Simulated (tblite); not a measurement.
# Run report: C6H8N2S, geometry relaxation (part 1 of 4)

The run: geometry relaxation of C6H8N2S, SMILES CSc1cnnc(C)c1. Method and program: GFN2-xTB geometry optimisation, gas phase (tblite 0.8.0).

It belongs to a series of runs on one base structure; here: H replaced by SCH3.

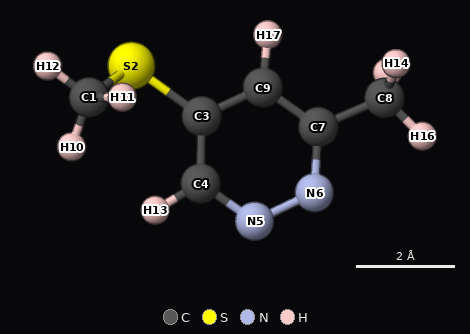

*The structure as given in the input (ball-and-stick view, seen at a tilt; atoms are numbered from 1 in the order of the input).*

Bond lengths as drawn: C–C 1.38 to 1.49 Å, C–H 1.08 to 1.10 Å, C–N 1.34 to 1.35 Å, C–S 1.77 to 1.82 Å and N–N 1.36 Å.

**Key numbers**

| quantity | value |
| --- | --- |
| outcome | converged |
| total energy | −706.9237 eV |
| hardware | 1 CPU thread, shared host |
| peak memory | 0.18 GiB |

**Input file**
```
{"job": {"kind": "relax", "xc": "GFN2-xTB", "basis": "xTB"}, "charge": 0, "multiplicity": 1}
C      3.274600     0.194700     0.336200
S      1.938100     0.332400     1.561800
C      0.555200    -0.243100     0.626400
C      0.560200    -1.381800    -0.156300
N     -0.507200    -1.812900    -0.850700
N     -1.666100    -1.093100    -0.816700
C     -1.731900     0.028000    -0.061800
C     -3.026200     0.769900    -0.033200
C     -0.640000     0.473500     0.676900
H      3.476100    -0.849600     0.108700
H      2.989200     0.727300    -0.580100
H      4.171200     0.647600     0.743800
H      1.424800    -2.030500    -0.210600
H     -2.889400     1.783600    -0.414200
H     -3.431100     0.816200     0.984200
H     -3.777600     0.269700    -0.658000
H     -0.727000     1.380200     1.280000
```

The first line tells a small driver script what to run in tblite; the rest is the geometry in Å.

Launch command:
```bash
OMP_NUM_THREADS=1 python <driver script> task.json out
```

**The program's output**
```
step      E/eV     max force
  0    -706.63638    2.663
  1    -706.79406    0.498
  2    -706.80581    0.275
  3    -706.81495    0.267
  4    -706.81937    0.257
  5    -706.82349    0.155
  6    -706.82560    0.143
  7    -706.82747    0.100
  8    -706.82865    0.085
  9    -706.82962    0.072
 10    -706.83048    0.078
 11    -706.83137    0.079
 12    -706.83222    0.080
 13    -706.83310    0.083
 14    -706.83415    0.118
 15    -706.83564    0.182
 16    -706.83764    0.196
 17    -706.83977    0.132
 18    -706.84158    0.117
 19    -706.84312    0.113
 20    -706.84461    0.149
 21    -706.84620    0.128
 22    -706.84763    0.081
 23    -706.84875    0.080
 24    -706.84980    0.104
 25    -706.85101    0.109
 26    -706.85231    0.075
 27    -706.85369    0.100
 28    -706.85544    0.136
 29    -706.85793    0.218
 30    -706.86113    0.240
 31    -706.86427    0.163
 32    -706.86654    0.095
 33    -706.86800    0.089
 34    -706.86952    0.135
 35    -706.87141    0.128
 36    -706.87330    0.108
 37    -706.87488    0.129
 38    -706.87745    0.137
 39    -706.88167    0.174
 40    -706.88659    0.159
 41    -706.88927    0.111
 42    -706.89125    0.130
 43    -706.89349    0.142
 44    -706.89648    0.159
 45    -706.89975    0.125
 46    -706.90113    0.147
 47    -706.90138    0.239
 48    -706.90411    0.078
 49    -706.90501    0.071
 50    -706.90853    0.083
 51    -706.90926    0.063
 52    -706.91013    0.061
 53    -706.91080    0.065
 54    -706.91172    0.064
 55    -706.91261    0.078
 56    -706.91340    0.071
 57    -706.91402    0.080
 58    -706.91461    0.059
 59    -706.91559    0.052
 60    -706.91659    0.070
 61    -706.91715    0.056
 62    -706.91741    0.033
 63    -706.91758    0.033
 64    -706.91774    0.031
 65    -706.91788    0.026
 66    -706.91797    0.026
 67    -706.91807    0.031
 68    -706.91818    0.032
 69    -706.91833    0.045
 70    -706.91856    0.047
 71    -706.91884    0.041
 72    -706.91915    0.043
 73    -706.91949    0.040
 74    -706.91987    0.052
 75    -706.92033    0.060
 76    -706.92089    0.053
 77    -706.92151    0.058
 78    -706.92211    0.054
 79    -706.92260    0.039
 80    -706.92294    0.038
 81    -706.92318    0.031
 82    -706.92335    0.022
 83    -706.92345    0.020
 84    -706.92349    0.018
 85    -706.92353    0.014
 86    -706.92357    0.014
 87    -706.92363    0.014
 88    -706.92367    0.012
 89    -706.92372    0.011
 90    -706.92374    0.010
```

**Trajectory as extended XYZ (Å, eV, eV/Å), 48 of the 91 frames kept, from step=0 to step=90**
```
17
Properties=species:S:1:pos:R:3:forces:R:3 step=0 energy=-706.63638
C     3.2746    0.1947    0.3362   -0.0250  -0.0960  -0.5170
S     1.9381    0.3324    1.5618    0.1670   0.1220   0.0400
C     0.5552   -0.2431    0.6264   -0.6040   0.7440   0.1450
C     0.5602   -1.3818   -0.1563   -1.1390  -1.1500  -1.0520
N    -0.5072   -1.8129   -0.8507   -1.0570   2.2340   0.9930
N    -1.6661   -1.0931   -0.8167    2.2480  -0.2160   0.7770
C    -1.7319    0.0280   -0.0618    0.0430  -1.3960  -0.7890
C    -3.0262    0.7699   -0.0332   -0.4760  -0.1680  -0.2040
C    -0.6400    0.4735    0.6769    0.3110   0.2560   0.3040
H     3.4761   -0.8496    0.1087   -0.0240   0.0210   0.0310
H     2.9892    0.7273   -0.5801    0.0180  -0.1500   0.3050
H     4.1712    0.6476    0.7438   -0.0940   0.0490   0.1860
H     1.4248   -2.0305   -0.2106   -0.0530   0.0310  -0.1160
H    -2.8894    1.7836   -0.4142    0.0160  -0.0650   0.1380
H    -3.4311    0.8162    0.9842    0.2370   0.0690  -0.1680
H    -3.7776    0.2697   -0.6580    0.3410   0.0580   0.1120
H    -0.7270    1.3802    1.2800    0.0910  -0.3440  -0.1840
17
Properties=species:S:1:pos:R:3:forces:R:3 step=2 energy=-706.80581
C     3.2754    0.1922    0.3268    0.0380  -0.0670  -0.0440
S     1.9423    0.3353    1.5619    0.0380   0.0390  -0.0960
C     0.5449   -0.2352    0.6242   -0.0810   0.0970  -0.0390
C     0.5424   -1.3941   -0.1672    0.0880   0.0970   0.1830
N    -0.5227   -1.7763   -0.8346    0.0170   0.1060   0.0290
N    -1.6310   -1.0930   -0.8018   -0.0080   0.0710   0.0700
C    -1.7295    0.0076   -0.0707   -0.0470   0.1540   0.1910
C    -3.0314    0.7635   -0.0384    0.1170  -0.1530  -0.0710
C    -0.6400    0.4769    0.6794   -0.0400  -0.0160  -0.0200
H     3.4757   -0.8502    0.1090    0.0030  -0.0810  -0.0190
H     2.9888    0.7247   -0.5749   -0.0480  -0.0070   0.0010
H     4.1674    0.6483    0.7482   -0.1270   0.0040   0.1020
H     1.4211   -2.0299   -0.2150   -0.2200   0.0400  -0.1600
H    -2.8886    1.7810   -0.4104    0.0410  -0.1320   0.0960
H    -3.4246    0.8177    0.9802    0.1880   0.0080  -0.1050
H    -3.7718    0.2696   -0.6573    0.0270  -0.1010  -0.1000
H    -0.7253    1.3740    1.2769    0.0160  -0.0590  -0.0180
17
Properties=species:S:1:pos:R:3:forces:R:3 step=4 energy=-706.81937
C     3.2771    0.1876    0.3228   -0.0450  -0.0450   0.0030
S     1.9449    0.3384    1.5562   -0.0410   0.0400  -0.0620
C     0.5419   -0.2304    0.6215    0.0710   0.1910   0.1570
C     0.5421   -1.3876   -0.1580   -0.0240  -0.0090  -0.0520
N    -0.5220   -1.7660   -0.8304   -0.0110  -0.0100  -0.0010
N    -1.6285   -1.0869   -0.7950   -0.0780  -0.0330  -0.0430
C    -1.7304    0.0112   -0.0620   -0.0210  -0.0210  -0.0070
C    -3.0269    0.7542   -0.0434   -0.0750   0.0290   0.0010
C    -0.6441    0.4782    0.6793    0.1320   0.0400   0.0970
H     3.4759   -0.8554    0.1077    0.0180  -0.0650  -0.0280
H     2.9859    0.7238   -0.5743   -0.0120  -0.0180  -0.0390
H     4.1593    0.6486    0.7552   -0.0480  -0.0010   0.0670
H     1.4090   -2.0286   -0.2254   -0.0350  -0.0120  -0.0930
H    -2.8857    1.7729   -0.4046    0.0510  -0.0410  -0.0070
H    -3.4126    0.8181    0.9739    0.0640  -0.0330   0.0080
H    -3.7688    0.2632   -0.6633    0.0540  -0.1070  -0.0730
H    -0.7241    1.3705    1.2760   -0.0020   0.0950   0.0700
17
Properties=species:S:1:pos:R:3:forces:R:3 step=6 energy=-706.82560
C     3.2757    0.1823    0.3203   -0.0200  -0.0170  -0.0020
S     1.9449    0.3436    1.5506    0.0230   0.0700   0.0530
C     0.5450   -0.2207    0.6265   -0.0200  -0.0290  -0.0030
C     0.5395   -1.3817   -0.1549   -0.0030   0.0360  -0.0630
N    -0.5219   -1.7605   -0.8278   -0.0550  -0.0220  -0.0080
N    -1.6316   -1.0841   -0.7926   -0.0010  -0.0330  -0.0120
C    -1.7305    0.0113   -0.0574    0.0520  -0.0070  -0.0160
C    -3.0279    0.7495   -0.0465    0.0000   0.0040   0.0140
C    -0.6423    0.4824    0.6846   -0.0030   0.0140   0.0330
H     3.4771   -0.8619    0.1054    0.0060  -0.0030  -0.0100
H     2.9839    0.7216   -0.5761    0.0260  -0.0510  -0.0230
H     4.1512    0.6484    0.7632   -0.0350  -0.0340   0.0070
H     1.4003   -2.0285   -0.2373    0.0190   0.0220  -0.0350
H    -2.8810    1.7666   -0.4022    0.0230   0.0380  -0.0730
H    -3.4025    0.8163    0.9716   -0.0540  -0.0450   0.0720
H    -3.7634    0.2529   -0.6710    0.0600  -0.0600  -0.0150
H    -0.7236    1.3745    1.2800   -0.0180   0.1170   0.0800
17
Properties=species:S:1:pos:R:3:forces:R:3 step=8 energy=-706.82865
C     3.2736    0.1785    0.3192   -0.0030  -0.0030   0.0070
S     1.9459    0.3505    1.5506    0.0030   0.0190   0.0170
C     0.5459   -0.2172    0.6294   -0.0650  -0.0380  -0.0400
C     0.5381   -1.3769   -0.1578    0.0110   0.0250  -0.0230
N    -0.5243   -1.7599   -0.8271   -0.0080  -0.0030  -0.0060
N    -1.6340   -1.0843   -0.7919    0.0330   0.0330   0.0580
C    -1.7281    0.0117   -0.0560    0.0190   0.0450   0.0270
C    -3.0280    0.7480   -0.0467    0.0420  -0.0030   0.0150
C    -0.6417    0.4867    0.6903   -0.0420  -0.0010  -0.0070
H     3.4780   -0.8655    0.1037   -0.0140   0.0100   0.0160
H     2.9846    0.7171   -0.5787    0.0270  -0.0500  -0.0140
H     4.1452    0.6459    0.7675    0.0040  -0.0330  -0.0190
H     1.3970   -2.0266   -0.2456    0.0190   0.0550  -0.0160
H    -2.8773    1.7651   -0.4057   -0.0210  -0.0120  -0.0400
H    -3.4009    0.8122    0.9743   -0.0570  -0.0310  -0.0150
H    -3.7566    0.2438   -0.6757    0.0640  -0.0060   0.0360
H    -0.7245    1.3830    1.2865   -0.0130  -0.0090   0.0040
17
Properties=species:S:1:pos:R:3:forces:R:3 step=10 energy=-706.83048
C     3.2718    0.1761    0.3194    0.0000  -0.0040   0.0110
S     1.9459    0.3555    1.5514   -0.0490  -0.0350  -0.0500
C     0.5432   -0.2168    0.6295    0.0090   0.0360   0.0100
C     0.5379   -1.3730   -0.1619    0.0080   0.0030   0.0100
N    -0.5262   -1.7599   -0.8271    0.0220   0.0330   0.0050
N    -1.6337   -1.0828   -0.7881   -0.0070   0.0260   0.0360
C    -1.7258    0.0146   -0.0539   -0.0160   0.0230   0.0360
C    -3.0259    0.7477   -0.0454    0.0020   0.0100   0.0040
C    -0.6430    0.4900    0.6941    0.0190  -0.0040   0.0000
H     3.4774   -0.8672    0.1039   -0.0250  -0.0170   0.0340
H     2.9869    0.7109   -0.5816    0.0110  -0.0250  -0.0160
H     4.1423    0.6422    0.7687    0.0380  -0.0120  -0.0170
H     1.3972   -2.0215   -0.2516    0.0320   0.0560  -0.0150
H    -2.8767    1.7636   -0.4108   -0.0390  -0.0280   0.0040
H    -3.4044    0.8076    0.9750   -0.0300  -0.0010  -0.0560
H    -3.7480    0.2377   -0.6761    0.0280  -0.0050   0.0210
H    -0.7260    1.3875    1.2908   -0.0040  -0.0560  -0.0170
17
Properties=species:S:1:pos:R:3:forces:R:3 step=11 energy=-706.83137
C     3.2709    0.1747    0.3197    0.0060  -0.0080   0.0050
S     1.9447    0.3573    1.5506   -0.0440  -0.0380  -0.0530
C     0.5418   -0.2161    0.6295    0.0480   0.0510   0.0220
C     0.5381   -1.3707   -0.1636    0.0090   0.0000   0.0180
N    -0.5267   -1.7588   -0.8270    0.0200   0.0440   0.0080
N    -1.6334   -1.0812   -0.7850   -0.0270   0.0040   0.0080
C    -1.7249    0.0167   -0.0517   -0.0240  -0.0070   0.0270
C    -3.0246    0.7477   -0.0446   -0.0250   0.0090  -0.0050
C    -0.6436    0.4914    0.6959    0.0420  -0.0030   0.0080
H     3.4764   -0.8684    0.1050   -0.0260  -0.0330   0.0400
H     2.9885    0.7069   -0.5834    0.0030  -0.0120  -0.0140
H     4.1419    0.6399    0.7687    0.0410  -0.0050  -0.0140
H     1.3982   -2.0172   -0.2551    0.0400   0.0490  -0.0150
H    -2.8775    1.7622   -0.4134   -0.0390  -0.0090   0.0170
H    -3.4072    0.8051    0.9739   -0.0230   0.0180  -0.0420
H    -3.7428    0.2344   -0.6756   -0.0040  -0.0180  -0.0060
H    -0.7269    1.3882    1.2925    0.0020  -0.0410  -0.0040
17
Properties=species:S:1:pos:R:3:forces:R:3 step=13 energy=-706.83310
C     3.2700    0.1713    0.3201    0.0240  -0.0200  -0.0140
S     1.9411    0.3593    1.5467    0.0420   0.0090   0.0090
C     0.5416   -0.2126    0.6297    0.0510   0.0240  -0.0010
C     0.5389   -1.3654   -0.1657    0.0140   0.0130   0.0070
N    -0.5269   -1.7539   -0.8262    0.0050   0.0230   0.0030
N    -1.6343   -1.0779   -0.7783   -0.0200  -0.0310  -0.0280
C    -1.7242    0.0202   -0.0457   -0.0180  -0.0410   0.0030
C    -3.0235    0.7475   -0.0438   -0.0540  -0.0110  -0.0190
C    -0.6430    0.4940    0.6996    0.0180  -0.0070   0.0050
H     3.4728   -0.8731    0.1098   -0.0190  -0.0440   0.0420
H     2.9918    0.6982   -0.5877   -0.0010  -0.0020   0.0010
H     4.1430    0.6348    0.7680    0.0200  -0.0040  -0.0150
H     1.4024   -2.0058   -0.2633    0.0390   0.0320  -0.0160
H    -2.8813    1.7593   -0.4175   -0.0310   0.0330   0.0230
H    -3.4141    0.8017    0.9699   -0.0260   0.0460   0.0150
H    -3.7330    0.2265   -0.6756   -0.0570  -0.0340  -0.0500
H    -0.7284    1.3881    1.2964    0.0120   0.0140   0.0340
17
Properties=species:S:1:pos:R:3:forces:R:3 step=15 energy=-706.83564
C     3.2710    0.1644    0.3196    0.0340  -0.0300  -0.0180
S     1.9402    0.3631    1.5421    0.1390   0.0810   0.0850
C     0.5452   -0.2053    0.6296   -0.0300  -0.0190  -0.0340
C     0.5416   -1.3563   -0.1682    0.0250   0.0400  -0.0310
N    -0.5259   -1.7451   -0.8248    0.0050  -0.0410  -0.0130
N    -1.6369   -1.0753   -0.7706    0.0430  -0.0230  -0.0100
C    -1.7250    0.0223   -0.0364   -0.0130  -0.0170  -0.0250
C    -3.0266    0.7460   -0.0444   -0.0460  -0.0370  -0.0170
C    -0.6414    0.4969    0.7053   -0.0640   0.0000   0.0000
H     3.4658   -0.8839    0.1208    0.0040  -0.0310   0.0260
H     2.9967    0.6850   -0.5938    0.0040  -0.0140   0.0220
H     4.1467    0.6268    0.7652   -0.0050  -0.0160  -0.0240
H     1.4122   -1.9858   -0.2766    0.0060   0.0100  -0.0180
H    -2.8901    1.7576   -0.4211   -0.0220   0.0180   0.0190
H    -3.4269    0.8011    0.9647   -0.0300   0.0470   0.0390
H    -3.7240    0.2122   -0.6798   -0.0710  -0.0020  -0.0440
H    -0.7294    1.3883    1.3047    0.0200   0.0340   0.0420
17
Properties=species:S:1:pos:R:3:forces:R:3 step=17 energy=-706.83977
C     3.2754    0.1503    0.3179    0.0160  -0.0310   0.0150
S     1.9480    0.3752    1.5394    0.0760   0.0960   0.0500
C     0.5501   -0.1920    0.6287   -0.0820  -0.0060   0.0030
C     0.5484   -1.3383   -0.1754    0.0350   0.0650  -0.0540
N    -0.5228   -1.7332   -0.8234    0.0360  -0.0640  -0.0090
N    -1.6385   -1.0731   -0.7585    0.0850   0.0040   0.0230
C    -1.7285    0.0246   -0.0227   -0.0070   0.0310  -0.0480
C    -3.0365    0.7411   -0.0464   -0.0100  -0.0410   0.0060
C    -0.6422    0.5020    0.7154   -0.0890   0.0130   0.0080
H     3.4541   -0.9053    0.1422    0.0420   0.0000  -0.0080
H     3.0052    0.6613   -0.6026    0.0080  -0.0410   0.0330
H     4.1539    0.6120    0.7581    0.0110  -0.0290  -0.0320
H     1.4298   -1.9505   -0.3008   -0.0450  -0.0150  -0.0210
H    -2.9077    1.7552   -0.4252   -0.0120  -0.0640   0.0070
H    -3.4513    0.8041    0.9579   -0.0150   0.0030  -0.0040
H    -3.7148    0.1884   -0.6901   -0.0580   0.0790   0.0180
H    -0.7295    1.3903    1.3218    0.0090   0.0030   0.0110
17
Properties=species:S:1:pos:R:3:forces:R:3 step=19 energy=-706.84312
C     3.2795    0.1381    0.3179   -0.0090  -0.0110   0.0420
S     1.9575    0.3896    1.5397   -0.0900   0.0310  -0.0610
C     0.5501   -0.1816    0.6294   -0.0060   0.0410   0.0430
C     0.5555   -1.3215   -0.1841    0.0240   0.0470  -0.0050
N    -0.5178   -1.7278   -0.8226    0.0440   0.0240   0.0170
N    -1.6352   -1.0724   -0.7498    0.0160   0.0000  -0.0020
C    -1.7315    0.0271   -0.0163    0.0080   0.0070  -0.0260
C    -3.0453    0.7353   -0.0475    0.0170  -0.0110   0.0160
C    -0.6470    0.5063    0.7235    0.0010   0.0110   0.0150
H     3.4486   -0.9212    0.1573    0.0510   0.0010  -0.0170
H     3.0116    0.6418   -0.6068    0.0030  -0.0510   0.0130
H     4.1605    0.5996    0.7509    0.0480  -0.0260  -0.0200
H     1.4400   -1.9264   -0.3193   -0.0310  -0.0140  -0.0140
H    -2.9211    1.7497   -0.4275    0.0030  -0.0680  -0.0150
H    -3.4697    0.8067    0.9531    0.0070  -0.0470  -0.0260
H    -3.7137    0.1764   -0.6970   -0.0610   0.0840   0.0450
H    -0.7290    1.3923    1.3353   -0.0260  -0.0170  -0.0040
```
